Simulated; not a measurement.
# BiSb3: structure types compared

Aim: relax 2 candidate structures of BiSb3 by the same steps and rank them by energy.

Computed with an electronic-structure code (DFT PBE, scalar-relativistic, plane waves, PAW, unless a step's input says otherwise).

1 further run of the same task is left out (it didn't finish).

### 1 Starting point

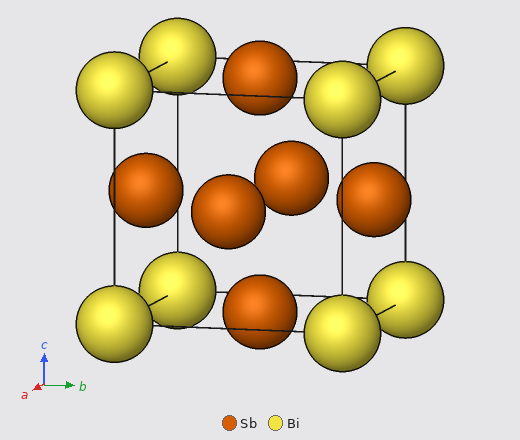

The starting structure, seen slightly off an axis (antimony orange, bismuth yellow). Atoms on the faces are drawn again on the opposite ones.

Coordinates:

```
CELL_PARAMETERS angstrom
4.81698 0.00000 0.00000
0.00000 4.81698 0.00000
0.00000 0.00000 4.81698
ATOMIC_POSITIONS crystal
Sb 0.00000 0.50000 0.50000
Sb 0.50000 0.00000 0.50000
Sb 0.50000 0.50000 0.00000
Bi 0.00000 0.00000 0.00000
```

This is candidate A: Cu3Au (L1_2) type (Pm-3m, No. 221).

### 2 A first look at the start (candidate A)

File input.yaml:

```yaml
crystal:
  lattice:
    - [4.8169844837, 0.0, 0.0]
    - [0.0, 4.8169844837, 0.0]
    - [0.0, 0.0, 4.8169844837]
  atoms:
    - { symbol: Sb, position: [0.0, 0.5, 0.5] }
    - { symbol: Sb, position: [0.5, 0.0, 0.5] }
    - { symbol: Sb, position: [0.5, 0.5, 0.0] }
    - { symbol: Bi, position: [0.0, 0.0, 0.0] }
basis:
  ecutwfc: 420
kpoints:
  mp_grid: { grid: [4, 4, 4] }
hamiltonian:
  xc: pbe
scf:
  occupations: { method: gaussian, width: 0.1 }
  lower_state_search: "off"
output:
  forces: true
  stress: true
  eigenvalues: true
```

Launch:

```console
$ dft run input.yaml --threads 1 --pin off --max-ram 2560MiB --backend cpu --events-out ev --progress --plain --runs-dir out
```

Standard output (excerpt; [...] marks lines left out):

```text
Warning: RAYON_NUM_THREADS=1 ignored (pool sized by the plan → 1); use --threads N
[...]
Pseudopotentials: kind: paw
Pseudopotential: Sb, paw, valence charge 15, recommended cutoff 420 eV (normal), Sb.paw
Pseudopotential: Bi, paw, valence charge 15, recommended cutoff 420 eV (normal), Bi.paw
Functional definition: PBE
[...]
Crystal: 4 atoms, lattice volume = 111.770 Å³
Basis set: ecut = 420 eV, 2109 PW (Γ), exchange–correlation on 72×72×72 points (8 copies of the dense FFT grid, shifted against one another)
Bands: 36, of which v1, the nominal top of the filled ones, is band 30 counted from 1 (29 counted from 0)
Symmetry: 48 space group operations
Space group: Pm-3m (ITA 221), of the structure as read, at distance tolerance 4.8e-5 Å
k-points: 10 of 64
[...]
SCF iter   1: F=—  HF=-31848.930857 eV  |F-HF|=—  |Δ(HF+E_count)|=         —  Δρ=1.29e-3  dr2=3.21e-3  ethr=1.77e-3  ⟨swp⟩=6.3  Hψ=1436  notcnv=0
[...]
SCF iter   6: F=-31848.927957 eV  HF=-31848.927957 eV  |F-HF|=5.54e-9  |Δ(HF+E_count)|=   8.02e-8  Δρ=4.23e-6  dr2=1.43e-8  ethr=1.67e-10  ⟨swp⟩=8.9  Hψ=1663  notcnv=0
[...]
SCF converged after 6 iterations
Free energy (F): -31848.927957 eV
[...]
E sigma→0 (E₀):  -31848.922838 eV
Entropy (-TS):   -0.010237 eV (-2.559 meV/atom)
Fermi energy:    11.488437 eV
[...]
--- Forces (eV/Å), atoms counted from 1 ---
  atom   1  Sb     0.00000000     0.00000000     0.00000000
  atom   2  Sb     0.00000000    -0.00000000     0.00000000
  atom   3  Sb     0.00000000    -0.00000000     0.00000000
  atom   4  Bi    -0.00000000     0.00000000     0.00000000
[...]
--- Stress (GPa, compression-positive) ---
        1.822952       0.000000       0.000000
       -0.000000       1.822952      -0.000000
       -0.000000      -0.000000       1.822952
  P = ⅓ Tr σ = 1.8230 GPa (18.230 kbar)
--- Band table (eV; the first three rows and the last of 10) ---
[...]
```

It took 6.3 s on 1 thread of Arm Neoverse V1, shared host; peak memory 0.36 GiB.

From the probe: pressure 1.8 GPa, largest force 0.00 eV/Å, gap on this mesh none (metal). The gap decides the next run's mesh: 10×10×10 points.

### 3 Full relaxation (candidate A)

Changes to input.yaml since step 2:

```diff
@@ -13,3 +13,3 @@
 kpoints:
-  mp_grid: { grid: [4, 4, 4] }
+  mp_grid: { grid: [10, 10, 10] }
 hamiltonian:
@@ -18,3 +18,2 @@
   occupations: { method: gaussian, width: 0.1 }
-  lower_state_search: "off"
 output:
@@ -23 +22,6 @@
   eigenvalues: true
+relax:
+  adjacent_minimum: "off"
+  f_tol: 0.01
+  max_steps: 80
+  cell: { stress_tol: 0.05 }
```

Launch:

```console
$ dft run input.yaml --threads 1 --pin off --max-ram 2560MiB --backend cpu --events-out ev --progress --plain --runs-dir out
```

Standard output (excerpt; [...] marks lines left out):

```text
Warning: RAYON_NUM_THREADS=1 ignored (pool sized by the plan → 1); use --threads N
[...]
[... 4 set-up lines as earlier in the session ...]
[...]
Crystal: 4 atoms, lattice volume = 111.770 Å³
Basis set: ecut = 420 eV, 2109 PW (Γ), exchange–correlation on 72×72×72 points (8 copies of the dense FFT grid, shifted against one another)
Bands: 36, of which v1, the nominal top of the filled ones, is band 30 counted from 1 (29 counted from 0)
[... 2 set-up lines as earlier in the session ...]
k-points: 56 of 1000
[...]
SCF iter   1: F=—  HF=-31848.848288 eV  |F-HF|=—  |Δ(HF+E_count)|=         —  Δρ=1.22e-3  dr2=3.54e-3  ethr=1.77e-3  ⟨swp⟩=6.6  Hψ=8139  notcnv=0
[...]
--- Stress (GPa, compression-positive) ---
       -0.032080       0.000000      -0.000000
        0.000000      -0.032080       0.000000
       -0.000000       0.000000      -0.032080
  P = ⅓ Tr σ = -0.0321 GPa (-0.321 kbar)
--- Band table (eV; the first three rows and the last of 56) ---
[...]
--- Relaxed structure (3 steps of the walk, 3 accepted, 1 SCFs on fresh bases) ---
  F+E_penalty+E_count = -31848.85702446 eV   max|allowed force component| = 2.536e-29 eV/Å   (the final SCF, on the basis selected at the relaxed cell)
  cell:  # Å, volume = 114.5070 Å³
    - [4.855984938938447, -6.4598900217988525e-34, 2.5679065925163143e-34]
    - [-1.1595703206831482e-33, 4.855984938938447, 0.0]
    - [2.5679065925163143e-34, -6.419766481290786e-35, 4.855984938938447]
  atoms:
    - { symbol: Sb, position: [-1.2494395812491446e-35, 0.5, 0.5] }
    - { symbol: Sb, position: [0.5, 4.8936383599017745e-36, 0.5] }
    - { symbol: Sb, position: [0.5, 0.5, 1.8741593718790827e-36] }
    - { symbol: Bi, position: [-5.830718046000497e-36, 2.8112390578171046e-36, -1.457679511458813e-36] }
```

Run time: 63 s. Hardware: 1 thread of Arm Neoverse V1, shared host; peak memory 0.47 GiB.

Relaxation path:

| step | energy from step 1 (eV/cell) | largest force component (eV/Å) | pressure (GPa) | volume (Å³) |
| --- | --- | --- | --- | --- |
| 1 | 0.0000 | 0.0000 | 1.42 | 111.77 |
| 2 | -0.0073 | 0.0000 | -0.72 | 115.95 |
| 3 | -0.0110 | 0.0000 | -0.03 | 114.51 |
| 4 | -0.0116 | 0.0000 | -0.03 | 114.51 |

Step 1 is the start. Step 4 repeats the geometry before it on a plane-wave basis chosen anew for that cell, so its energy need not be comparable with the rows above.

|  | before | after | change |
| --- | --- | --- | --- |
| a (Å) | 4.817 | 4.856 | +0.8 % |
| b (Å) | 4.817 | 4.856 | +0.8 % |
| c (Å) | 4.817 | 4.856 | +0.8 % |
| volume (Å³/atom) | 27.94 | 28.63 | +2.4 % |
| shortest distance (Å) | 3.406 | 3.434 | +0.8 % |
| space group (0.01 Å) | Pm-3m | Pm-3m | same |

The run keeps the 48 symmetry operations of the start, so it could not have lowered the symmetry.

### 4 Reference for the rattle test (candidate A)

File input.yaml:

```yaml
crystal:
  lattice:
    - [-4.8559849389, 0.0, 0.0]
    - [0.0, 0.0, -4.8559849389]
    - [0.0, -9.7119698779, 0.0]
  atoms:
    - { symbol: Sb, position: [0.0, 0.5, 0.75] }
    - { symbol: Sb, position: [0.0, 0.5, 0.25] }
    - { symbol: Sb, position: [0.5, 0.5, 1.0] }
    - { symbol: Sb, position: [0.5, 0.5, 0.5] }
    - { symbol: Sb, position: [0.5, 1.0, 0.75] }
    - { symbol: Sb, position: [0.5, 1.0, 0.25] }
    - { symbol: Bi, position: [0.0, 1.0, 1.0] }
    - { symbol: Bi, position: [1.0, 1.0, 0.5] }
basis:
  ecutwfc: 420
kpoints:
  mp_grid: { grid: [6, 6, 4] }
hamiltonian:
  xc: pbe
scf:
  occupations: { method: gaussian, width: 0.1 }
output:
  forces: true
  stress: true
  eigenvalues: true
```

Launch:

```console
$ dft run input.yaml --threads 1 --pin off --max-ram 2560MiB --backend cpu --events-out ev --progress --plain --runs-dir out
```

Standard output (excerpt; [...] marks lines left out):

```text
[...]
SCF converged after 6 iterations
Free energy (F): -63697.696930 eV
[...]
E sigma→0 (E₀):  -63697.684919 eV
Entropy (-TS):   -0.024022 eV (-3.003 meV/atom)
Fermi energy:    11.395747 eV
[...]
--- Forces (eV/Å), atoms counted from 1 ---
  atom   1  Sb     0.00000000     0.00000000     0.00000000
  atom   2  Sb     0.00000000     0.00000000     0.00000000
  atom   3  Sb     0.00000000     0.00000000    -0.00000000
  atom   4  Sb    -0.00000000     0.00000000     0.00000000
  atom   5  Sb     0.00000000     0.00000000     0.00000000
  atom   6  Sb     0.00000000     0.00000000     0.00000000
  atom   7  Bi     0.00000000     0.00000000    -0.00000000
  atom   8  Bi     0.00000000     0.00000000     0.00000000
[...]
--- Stress (GPa, compression-positive) ---
       -0.162450       0.000000       0.000000
        0.000000      -0.100431       0.000000
        0.000000       0.000000      -0.162450
  P = ⅓ Tr σ = -0.1418 GPa (-1.418 kbar)
--- Band table (eV; the first three rows and the last of 30) ---
[...]
```

It took 30 s on 1 thread of Arm Neoverse V1, shared host; peak memory 0.65 GiB.

The cell is 2 times the relaxed one, so that distortions of longer period can show.

### 5 Rattled and relaxed without symmetry (candidate A)

Atoms are moved at random (σ = 0.05 Å a coordinate) and the cell is strained at random by about 1.5 %.

File input.yaml:

```yaml
crystal:
  lattice:
    - [-4.8406216096, -0.0116977276, -0.0062574569]
    - [-0.0062574569, -0.0054590566, -4.9335072592]
    - [-0.0233954551, -9.4452391958, -0.0109181132]
  atoms:
    - { symbol: Sb, position: [0.0001500181, 0.4907892632, 0.7543480676] }
    - { symbol: Sb, position: [-0.0191247613, 0.4951421419, 0.2530943663] }
    - { symbol: Sb, position: [0.5119051377, 0.5133153593, 1.0001718749] }
    - { symbol: Sb, position: [0.5048722505, 0.4966998859, 0.5110992621] }
    - { symbol: Sb, position: [0.5022240319, 1.0170832718, 0.7488383034] }
    - { symbol: Sb, position: [0.4978830613, 1.0002804384, 0.2516658867] }
    - { symbol: Bi, position: [0.0065842532, 0.9886330334, 0.9924930931] }
    - { symbol: Bi, position: [0.9955060086, 0.9980566061, 0.4882891459] }
basis:
  ecutwfc: 420
kpoints:
  mp_grid: { grid: [6, 6, 4] }
hamiltonian:
  xc: pbe
scf:
  occupations: { method: gaussian, width: 0.1 }
output:
  forces: true
  stress: true
  eigenvalues: true
relax:
  adjacent_minimum: "off"
  f_tol: 0.015
  max_steps: 120
  cell: { stress_tol: 0.15 }
```

Launch:

```console
$ dft run input.yaml --threads 1 --pin off --max-ram 2560MiB --backend cpu --events-out ev --progress --plain --runs-dir out
```

Standard output:

```text
Warning: RAYON_NUM_THREADS=1 ignored (pool sized by the plan → 1); use --threads N
Engine: dft, aarch64-unknown-linux-gnu
[... 4 set-up lines as earlier in the session ...]
  parameter kappa = 0.804
  parameter beta = 0.06672455060314922
  exchange = pbe_x(kappa = kappa, mu = beta*pi^2/3)
  correlation = pbe_c(beta = beta)
Crystal: 8 atoms, lattice volume = 225.562 Å³
Basis set: ecut = 420 eV, 4409 PW (Γ), exchange–correlation on 72×72×128 points (8 copies of the dense FFT grid, shifted against one another)
Bands: 72, of which v1, the nominal top of the filled ones, is band 60 counted from 1 (59 counted from 0)
Symmetry: 1 space group operations
Space group: P1 (ITA 1), of the structure as read, at distance tolerance 6.1e-5 Å
k-points: 76 of 144 (time reversal used)
Non-local potential: Sb, projectors of the file, l = 0: 2, l = 1: 2, l = 2: 2, l = 3: 2
Non-local potential: Bi, projectors of the file, l = 0: 2, l = 1: 2, l = 2: 2, l = 3: 2
PAW form: soft (Blöchl's): semilocal exchange-correlation on the pseudo side does not see the compensation charge
PAW one-centre angular grid: Sb, 590 points (default); XC on 64 Gauss nodes
PAW one-centre angular grid: Bi, 590 points (default); XC on 64 Gauss nodes
Initial density: superposition of atomic densities (neutral atoms: chi_scale 0, normalization atom), corrected by the library's trained network
Initial wavefunctions: pseudopotential atomic-orbital guess
Functional: x = pbe(κ = 0.804, μ = 0.2195149727645171), c = pbe(β = 0.06672455060314922)
SCF iter   1: F=—  HF=-63697.691957 eV  |F-HF|=—  |Δ(HF+E_count)|=         —  Δρ=1.25e-3  dr2=6.48e-3  ethr=1.77e-3  ⟨swp⟩=9.3  Hψ=22600  notcnv=0  defer=1
preconditioner: auto → Kerker (q_TF=auto, 2.456 Å⁻¹)  [metal: Δε(μ)=0.013 eV  Ē_g=7.507 eV  σ=0.100 eV  W_gap=0.08  n_scr=54 (ndim 8)  ℏωp=15.6 eV  f_vac=0.000  D(μ)=6.10/eV (n_scr^D=38)]
SCF iter   2: F=—  HF=-63697.686807 eV  |F-HF|=—  |Δ(HF+E_count)|=   5.15e-3  Δρ=7.30e-4  dr2=2.33e-3  ethr=5.40e-6  ⟨swp⟩=2.0  Hψ=10839  notcnv=0  defer=1
SCF iter   3: F=—  HF=-63697.686668 eV  |F-HF|=—  |Δ(HF+E_count)|=   1.40e-4  Δρ=3.49e-4  dr2=6.61e-4  ethr=1.94e-6  ⟨swp⟩=2.2  Hψ=9133  notcnv=0  defer=1
SCF iter   4: F=—  HF=-63697.686629 eV  |F-HF|=—  |Δ(HF+E_count)|=   3.90e-5  Δρ=1.27e-4  dr2=2.60e-5  ethr=5.51e-7  ⟨swp⟩=2.0  Hψ=6534  notcnv=0  defer=1
SCF iter   5: F=—  HF=-63697.686711 eV  |F-HF|=—  |Δ(HF+E_count)|=   8.21e-5  Δρ=1.99e-5  dr2=1.26e-6  ethr=2.16e-8  ⟨swp⟩=2.0  Hψ=9748  notcnv=0  defer=1
SCF iter   6: F=—  HF=-63697.686711 eV  |F-HF|=—  |Δ(HF+E_count)|=   1.21e-7  Δρ=1.08e-5  dr2=2.32e-7  ethr=1.05e-9  ⟨swp⟩=3.0  Hψ=10433  notcnv=0  defer=1
SCF iter   7: F=-63697.686711 eV  HF=-63697.686711 eV  |F-HF|=1.72e-8  |Δ(HF+E_count)|=   5.77e-8  Δρ=3.96e-6  dr2=2.66e-8  ethr=8.33e-11  ⟨swp⟩=9.1  Hψ=21187  notcnv=0
SCF 1 converged in 7 iterations: F = -63697.686711 eV  dr2 = 2.66e-8
relax step   1: F+E_penalty+E_count = -63697.68671061 eV  Δ(F+E_penalty+E_count) = +0.000e0 eV  max|allowed force component| = 1.352e-1 eV/Å  Δτ_max = 0.0000 Å  P = +1.179 GPa  Ω = 225.562 Å³  (7 SCF iters, dr2 threshold 1.00e-7 eV, accepted)
Crystal: 8 atoms, lattice volume = 232.898 Å³
Basis set: ecut = 420 eV, 4563 PW (Γ), exchange–correlation on 72×72×128 points (8 copies of the dense FFT grid, shifted against one another)
Initial density: handed on by an earlier stage of this run
Initial wavefunctions: those handed on with the density
iter 1 solved again at ethr=9.24e-7 eV; its pass at ethr=3.10e-3 eV (dr2=1.11e-3 eV) is discarded
SCF iter   1: F=—  HF=-63697.712672 eV  |F-HF|=—  |Δ(HF+E_count)|=         —  Δρ=5.95e-4  dr2=8.68e-4  ethr=9.24e-7  ⟨swp⟩=3.0  Hψ=32272  notcnv=0
preconditioner: auto → Kerker (q_TF=auto, 2.443 Å⁻¹)  [metal: Δε(μ)=0.008 eV  Ē_g=7.344 eV  σ=0.100 eV  W_gap=0.04  n_scr=54 (ndim 8)  ℏωp=15.4 eV  f_vac=0.000  D(μ)=5.58/eV (n_scr^D=38)]
SCF iter   2: F=—  HF=-63697.712695 eV  |F-HF|=—  |Δ(HF+E_count)|=   2.30e-5  Δρ=3.95e-4  dr2=4.36e-4  ethr=7.23e-7  ⟨swp⟩=1.0  Hψ=5472  notcnv=0
SCF iter   3: F=—  HF=-63697.712796 eV  |F-HF|=—  |Δ(HF+E_count)|=   1.01e-4  Δρ=5.48e-5  dr2=1.67e-5  ethr=3.64e-7  ⟨swp⟩=2.0  Hψ=6324  notcnv=0
SCF iter   4: F=—  HF=-63697.712794 eV  |F-HF|=—  |Δ(HF+E_count)|=   2.01e-6  Δρ=2.04e-5  dr2=1.60e-6  ethr=1.40e-8  ⟨swp⟩=2.0  Hψ=6986  notcnv=0
SCF iter   5: F=-63697.712794 eV  HF=-63697.712794 eV  |F-HF|=4.13e-8  |Δ(HF+E_count)|=   3.31e-7  Δρ=5.74e-6  dr2=1.05e-7  ethr=6.67e-10  ⟨swp⟩=7.0  Hψ=21855  notcnv=0
SCF 2 converged in 5 iterations: F = -63697.712794 eV  dr2 = 1.05e-7
relax step   2: F+E_penalty+E_count = -63697.71279376 eV  Δ(F+E_penalty+E_count) = -2.608e-2 eV  max|allowed force component| = 1.245e-1 eV/Å  Δτ_max = 0.0358 Å  P = -0.675 GPa  Ω = 232.898 Å³  energy of the carried Pulay correction = -1.631e-3 eV  (5 SCF iters, dr2 threshold 8.00e-7 eV, accepted)
Crystal: 8 atoms, lattice volume = 232.031 Å³
Basis set: ecut = 420 eV, 4545 PW (Γ), exchange–correlation on 72×72×128 points (8 copies of the dense FFT grid, shifted against one another)
iter 1 solved again at ethr=5.31e-7 eV; its pass at ethr=3.10e-3 eV (dr2=6.37e-4 eV) is discarded
SCF iter   1: F=—  HF=-63697.736346 eV  |F-HF|=—  |Δ(HF+E_count)|=         —  Δρ=5.12e-4  dr2=6.03e-4  ethr=5.31e-7  ⟨swp⟩=2.5  Hψ=30209  notcnv=0
preconditioner: auto → Kerker (q_TF=auto, 2.444 Å⁻¹)  [metal: Δε(μ)=0.007 eV  Ē_g=7.371 eV  σ=0.100 eV  W_gap=0.04  n_scr=54 (ndim 8)  ℏωp=15.4 eV  f_vac=0.000  D(μ)=5.72/eV (n_scr^D=38)]
SCF iter   2: F=—  HF=-63697.736359 eV  |F-HF|=—  |Δ(HF+E_count)|=   1.33e-5  Δρ=3.42e-4  dr2=2.87e-4  ethr=5.03e-7  ⟨swp⟩=1.0  Hψ=5472  notcnv=0
SCF iter   3: F=—  HF=-63697.736368 eV  |F-HF|=—  |Δ(HF+E_count)|=   8.48e-6  Δρ=3.78e-5  dr2=7.37e-6  ethr=2.39e-7  ⟨swp⟩=2.3  Hψ=6405  notcnv=0
SCF iter   4: F=-63697.736368 eV  HF=-63697.736368 eV  |F-HF|=2.27e-7  |Δ(HF+E_count)|=   8.49e-8  Δρ=9.28e-6  dr2=3.85e-7  ethr=6.67e-10  ⟨swp⟩=5.4  Hψ=25257  notcnv=0
SCF 3 converged in 4 iterations: F = -63697.736368 eV  dr2 = 3.85e-7
relax step   3: F+E_penalty+E_count = -63697.73636759 eV  Δ(F+E_penalty+E_count) = -2.357e-2 eV  max|allowed force component| = 1.297e-1 eV/Å  Δτ_max = 0.0300 Å  P = -0.420 GPa  Ω = 232.031 Å³  energy of the carried Pulay correction = -1.441e-3 eV  (4 SCF iters, dr2 threshold 8.00e-7 eV, accepted)
Crystal: 8 atoms, lattice volume = 234.942 Å³
Basis set: ecut = 420 eV, 4601 PW (Γ), exchange–correlation on 72×72×128 points (8 copies of the dense FFT grid, shifted against one another)
```

It took 8.2 min on 1 thread of Arm Neoverse V1, shared host.

The run hit its time limit, so its numbers aren't used.

### 6 Candidate B: A15 type (Pm-3n, No. 223)

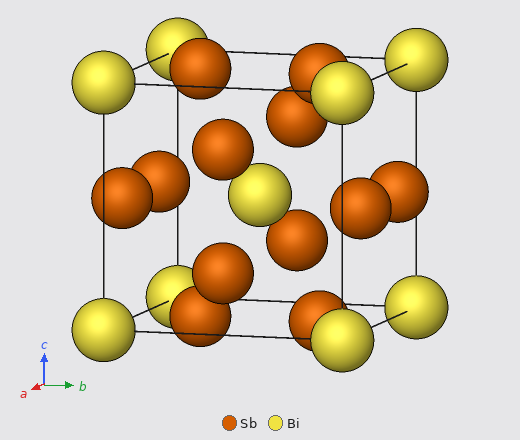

The start of candidate B, seen slightly off an axis (antimony orange, bismuth yellow); 1×1×1 cells, with atoms on the faces drawn twice.

```
Sb Bi
1.0
     6.18882    0.00000    0.00000
     0.00000    6.18882    0.00000
     0.00000    0.00000    6.18882
Sb Bi
6 2
Direct
  0.00000 0.50000 0.25000
  0.00000 0.50000 0.75000
  0.25000 0.00000 0.50000
  0.75000 0.00000 0.50000
  0.50000 0.75000 0.00000
  0.50000 0.25000 0.00000
  0.00000 0.00000 0.00000
  0.50000 0.50000 0.50000
```

### 7 A first look at the start (candidate B)

File input.yaml:

```yaml
crystal:
  lattice:
    - [6.188824222, 0.0, 0.0]
    - [0.0, 6.188824222, 0.0]
    - [0.0, 0.0, 6.188824222]
  atoms:
    - { symbol: Sb, position: [0.0, 0.5, 0.25] }
    - { symbol: Sb, position: [0.0, 0.5, 0.75] }
    - { symbol: Sb, position: [0.25, 0.0, 0.5] }
    - { symbol: Sb, position: [0.75, 0.0, 0.5] }
    - { symbol: Sb, position: [0.5, 0.75, 0.0] }
    - { symbol: Sb, position: [0.5, 0.25, 0.0] }
    - { symbol: Bi, position: [0.0, 0.0, 0.0] }
    - { symbol: Bi, position: [0.5, 0.5, 0.5] }
basis:
  ecutwfc: 420
kpoints:
  mp_grid: { grid: [4, 4, 4] }
hamiltonian:
  xc: pbe
scf:
  occupations: { method: gaussian, width: 0.1 }
  lower_state_search: "off"
output:
  forces: true
  stress: true
  eigenvalues: true
```

Launch:

```console
$ dft run input.yaml --threads 1 --pin off --max-ram 2560MiB --backend cpu --events-out ev --progress --plain --runs-dir out
```

Standard output (excerpt; [...] marks lines left out):

```text
Warning: RAYON_NUM_THREADS=1 ignored (pool sized by the plan → 1); use --threads N
[...]
[... 4 set-up lines as earlier in the session ...]
[...]
Crystal: 8 atoms, lattice volume = 237.042 Å³
Basis set: ecut = 420 eV, 4625 PW (Γ), exchange–correlation on 90×90×90 points (8 copies of the dense FFT grid, shifted against one another)
Bands: 72, of which v1, the nominal top of the filled ones, is band 60 counted from 1 (59 counted from 0)
[... 1 set-up line as earlier in the session ...]
Space group: Pm-3n (ITA 223), of the structure as read, at distance tolerance 6.2e-5 Å
k-points: 10 of 64
[...]
SCF iter   1: F=—  HF=-63697.215818 eV  |F-HF|=—  |Δ(HF+E_count)|=         —  Δρ=2.40e-3  dr2=2.94e-2  ethr=1.77e-3  ⟨swp⟩=9.6  Hψ=3016  notcnv=0
[...]
SCF converged after 7 iterations
Free energy (F): -63697.202824 eV
[...]
E sigma→0 (E₀):  -63697.178133 eV
Entropy (-TS):   -0.049383 eV (-6.173 meV/atom)
Fermi energy:    10.865779 eV
[...]
--- Forces (eV/Å), atoms counted from 1 ---
  atom   1  Sb    -0.00000000     0.00000000    -0.00000000
  atom   2  Sb    -0.00000000     0.00000000    -0.00000000
  atom   3  Sb     0.00000000     0.00000000     0.00000000
  atom   4  Sb     0.00000000    -0.00000000     0.00000000
  atom   5  Sb    -0.00000000     0.00000000     0.00000000
  atom   6  Sb     0.00000000    -0.00000000     0.00000000
  atom   7  Bi     0.00000000    -0.00000000     0.00000000
  atom   8  Bi     0.00000000    -0.00000000     0.00000000
[...]
--- Stress (GPa, compression-positive) ---
       -0.828874       0.000000       0.000000
        0.000000      -0.828874       0.000000
        0.000000       0.000000      -0.828874
  P = ⅓ Tr σ = -0.8289 GPa (-8.289 kbar)
--- Band table (eV; the first three rows and the last of 10) ---
[...]
```

Wall time 15 s (1 thread of Arm Neoverse V1, shared host); peak memory 0.52 GiB.

Read-out: pressure -0.8 GPa, largest force 0.00 eV/Å, gap on this mesh none (metal). The gap decides the next run's mesh: 6×6×6 points.

(Part 1 of 2 ends here.)
